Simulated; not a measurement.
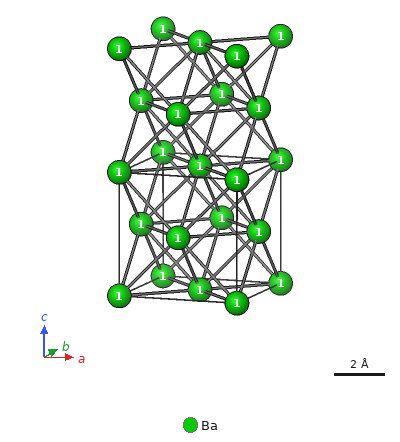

**Figure 1.** The structure as given in the input (ball-and-stick view of the cell 4 times as large as that of the calculation, set on its symmetry axes, repeated 1 × 1 × 2, seen slightly off an axis; atoms are numbered from 1 in the order of the input). Near neighbours in the crystal (not all of them lie inside the picture): Ba has 12 Ba at 3.62 Å.

**Run report: Ba, single-point calculation**

- system: Ba (1 atom in the cell)
- method: DFT, PBE, all-electron LAPW, no spin polarisation

Figures and captions count atoms from 1; the log counts them from 0 in places.

**The input**
```yaml
crystal:
  lattice:
    - [0.0, 2.5565635111, 2.5565635111]
    - [2.5565635111, 0.0, 2.5565635111]
    - [2.5565635111, 2.5565635111, 0.0]
  atoms:
    - { symbol: Ba, position: [0.0, 0.0, 0.0] }
kpoints:
  mp_grid: { grid: [10, 10, 10] }
scf:
  occupations: { method: fermi_dirac, width: 0.1 }
  algorithm: direct_min
  convergence: { dr2_threshold: 1.0e-05 }
hamiltonian:
  xc: pbe
  pseudopotentials: { kind: all_electron, lapw: { basis_error: 0.001 } }
output:
  forces: true
  stress: true
  eigenvalues: true
  populations: true
```

Hardware: 1 thread of Intel Xeon @ 2.90GHz (Ice Lake), 192 GiB of memory available, shared host.

Run as:
```bash
dft run input.yaml --threads 1 --pin off --max-ram 2048MiB --backend cpu --events-out ev --progress --plain --runs-dir out
```

**The program's output**
```
Warning: scf.convergence.dr2_threshold = 1e-5 eV is looser than this run's default, which is 1e-7 eV or tighter. The error in the forces grows as the threshold's square root, so leave the key out unless less accurate forces are enough
Warning: output.stress: scf.convergence.dr2_threshold = 1e-5 eV is looser than the 1e-7 eV advised for a printed stress on datasets or a basis made for the crystal, by an estimate of what a threshold leaves in their stress. Set scf.convergence.dr2_threshold to 1e-7 eV or tighter
Ba: projections on atomic orbitals take those of the free atom 1s2 2s2 2p6 3s2 3p6 3d10 4s2 4p6 4d10 5s2 5p6 6s2, of charge +0.00 (hamiltonian.pseudopotentials.projection_atoms)
LAPW: plane waves up to 5.506 Å⁻¹, error target 1.0e-3 eV per atom; small_component_spin mean_spin; Ba in spheres of 1.808 Å, 26 of its electrons in bands, Dirac shells [] (how accurate: hamiltonian.pseudopotentials.lapw.basis_error, Limitations)
Engine: dft, x86_64-unknown-linux-gnu
Pseudopotentials: kind: all_electron
Pseudopotential: Ba, LAPW, valence charge 26, lapw/all_electron/scalar/gaussian/Ba, Koelling and Harmon's equation, gaussian nucleus
Functional definition: PBE
  parameter kappa = 0.804
  parameter beta = 0.06672455060314922
  exchange = pbe_x(kappa = kappa, mu = beta*pi^2/3)
  correlation = pbe_c(beta = beta)
Crystal: 1 atoms, lattice volume = 33.419 Å³
Basis set: ecut = 115.50022179383977 eV, 113 PW (Γ), exchange–correlation at level 2
Bands: 17, of which v1, the nominal top of the filled ones, is band 13 counted from 1 (12 counted from 0)
Symmetry: 48 space group operations
Space group: Fm-3m (ITA 225), of the structure as read, at distance tolerance 3.2e-5 Å
k-points: 47 of 1000
Non-local potential: Ba, projectors of the file, none
Initial density: superposition of atomic densities (chi_scale 0.1, normalization cell)
Initial wavefunctions: plane waves of lowest kinetic energy (no species holds an atomic orbital)
Functional: x = pbe(κ = 0.804, μ = 0.2195149727645171), c = pbe(β = 0.06672455060314922)
iter 1 solved again at ethr=1.18e-5 eV; its pass at ethr=1.00e-1 eV (dr2=3.06e-3 eV) is discarded
SCF iter   1: F=—  HF=-221371.609282 eV  |F-HF|=—  |Δ(HF+E_count)|=         —  Δρ=2.39e-3  dr2=3.05e-3  ethr=1.18e-5  ⟨swp⟩=4.4  Hψ=5919  notcnv=0
preconditioner: auto → Kerker (q_TF=auto, 2.616 Å⁻¹)  [metal: Δε(μ)=0.084 eV  Ē_g=13.179 eV  σ=0.100 eV  W_gap=0.20  n_scr=14 (ndim 8)  ℏωp=18.2 eV  f_vac=0.000  D(μ)=1.39/eV (n_scr^D=14)]
SCF iter   2: F=—  HF=-221371.568123 eV  |F-HF|=—  |Δ(HF+E_count)|=   4.12e-2  Δρ=1.04e-3  dr2=4.10e-4  ethr=1.17e-5  ⟨swp⟩=3.0  Hψ=3120  notcnv=0
iter 3 solved again at ethr=1.06e-7 eV; its pass at ethr=1.58e-6 eV (dr2=2.76e-5 eV) is discarded
SCF iter   3: F=—  HF=-221371.555906 eV  |F-HF|=—  |Δ(HF+E_count)|=   1.22e-2  Δρ=2.23e-4  dr2=2.76e-5  ethr=1.06e-7  ⟨swp⟩=2.0  Hψ=4609  notcnv=0
SCF iter   4: F=—  HF=-221371.555404 eV  |F-HF|=—  |Δ(HF+E_count)|=   5.02e-4  Δρ=7.01e-6  dr2=2.42e-8  ethr=1.06e-7  ⟨swp⟩=3.0  Hψ=2695  notcnv=0
SCF iter   5: F=-221371.555403 eV  HF=-221371.555403 eV  |F-HF|=2.12e-9  |Δ(HF+E_count)|=   4.68e-7  Δρ=4.59e-7  dr2=7.44e-11  ethr=9.32e-11  ⟨swp⟩=3.1  Hψ=3186  notcnv=0
SCF 1 converged in 5 iterations: F = -221371.555403 eV  dr2 = 7.44e-11
SCF converged after 5 iterations
Stability not checked: this state was not tested for a lower state beside it, because a direct minimisation reached the state, and no test of it is asked (direct_minimisation; see scf.lower_state_search)
Free energy (F): -221371.555403 eV
Harris-Foulkes:  -221371.555403 eV  (|F-HF|=2.12e-9)
Internal energy: -221371.507700 eV  (E = F + TS)
E sigma→0 (E₀):  -221371.531552 eV
Entropy (-TS):   -0.047703 eV (-47.703 meV/atom)
Fermi energy:    15.763371 eV
--- Per-component energies (eV) ---
  E_band       = -1613.779129
  E_kinetic    = 235882.291682
  E_xc         = -5396.397393
  E_electrostatic = -451857.401988  (all electrons and nuclei)
  E_smearing   = -0.047703  (= −TS)
  E_closure    = 0.000000  (closes the sum)
  E_atoms      = -221370.400070  (free atoms, spherical and without spin; not in F)
  Σ components = -221371.555403   (vs F -221371.555403, Δ=0.00e0)
  Basis errors (estimates in eV, not in F): energy 2.8e-4 per atom: plane waves 2.6e-4 (1.3e-4 summed), levels above the bands 7.3e-22, relativity 8.7e-9, radial functions 1.6e-5, core shells 8.6e-7; eigenvalues (radial functions only) 1.4e-6; not estimated: angular momenta, meshes, grids; target (lapw.basis_error) 1.0e-3; muffin-tin radii Ba 1.808 Å
--- Forces (eV/Å), atoms counted from 1 ---
  atom   1  Ba    -0.00000000    -0.00000000    -0.00000000
  max |Σ_I F_I| component: 9.86e-32 eV/Å
--- Stress (GPa, compression-positive) ---
       11.443636       0.000000      -0.000000
        0.000000      11.443636       0.000000
       -0.000000       0.000000      11.443636
  P = ⅓ Tr σ = 11.4436 GPa (114.436 kbar)
--- Band table (eV; the first three rows and the last of 47) ---
  k-point 0: bands = ["-159.1502", "-159.1502", "-159.1502", "-67.9299", "-67.9299", "-67.9299", "-67.9273", "-67.9273", "-12.6539", "3.5787", "3.5787", "3.5787", "13.5910", "18.1558", "18.1558", "18.1558", "20.2322"]
  k-point 1: bands = ["-159.1502", "-159.1502", "-159.1502", "-67.9299", "-67.9298", "-67.9298", "-67.9272", "-67.9272", "-12.6106", "3.2593", "3.5447", "3.5447", "13.9916", "17.6699", "18.2996", "18.2996", "20.7527"]
  k-point 2: bands = ["-159.1502", "-159.1502", "-159.1502", "-67.9298", "-67.9298", "-67.9298", "-67.9272", "-67.9272", "-12.4942", "2.5069", "3.4577", "3.4577", "14.7389", "17.3486", "18.4832", "18.4832", "20.3803"]
  k-point 46: bands = ["-159.1502", "-159.1502", "-159.1502", "-67.9298", "-67.9296", "-67.9294", "-67.9273", "-67.9271", "-12.0018", "1.5431", "2.0074", "2.5095", "15.2354", "16.4447", "18.3780", "19.4244", "22.5976"]
--- Löwdin populations: 1 site ---
  site symbol       q [e]
     0     Ba     54.9281
  spilling = 0.019141 (of n_electrons = 56.000000)
```

**File populations.tsv**
```
# site	symbol	l	j	q
# orbitals = lowdin
# n_electrons = 56.000000
# spilling = 0.019141
# projection_atom_Ba: 1s2 2s2 2p6 3s2 3p6 3d10 4s2 4p6 4d10 5s2 5p6 6s2
0	Ba	0_1S	-	2.000000
0	Ba	0_2S	-	1.999984
0	Ba	0_3S	-	1.999776
0	Ba	0_4S	-	1.997498
0	Ba	0_5S	-	1.964756
0	Ba	0_6S	-	1.042150
0	Ba	1_2P	-	6.000000
0	Ba	1_3P	-	5.999996
0	Ba	1_4P	-	5.999676
0	Ba	1_5P	-	5.924311
0	Ba	2_3D	-	10.000000
0	Ba	2_4D	-	9.999942
```

**Key numbers**

| quantity | value |
| --- | --- |
| outcome | converged |
| space group (tolerance 0.01 Å) | Fm-3m (225) |
| electrons in bands (core shells apart) | 26 |
| free energy | −221371.5554 eV |
| Fermi energy | 15.763 eV |
| pressure | 11.44 GPa |
| largest force (length of the vector) | under 0.001 eV/Å |
| wall time | 8.8 s |
| peak memory | 0.29 GiB |

Settings chosen away from the usual ones: scf.algorithm = "direct_min", scf.convergence.dr2_threshold = 1e-05. These settings are looser than, or depart from, a standard set-up, so the numbers are not reference values for this system. The program warns: the SCF threshold is loose for the printed forces; the SCF threshold is looser than advised for the printed stress.
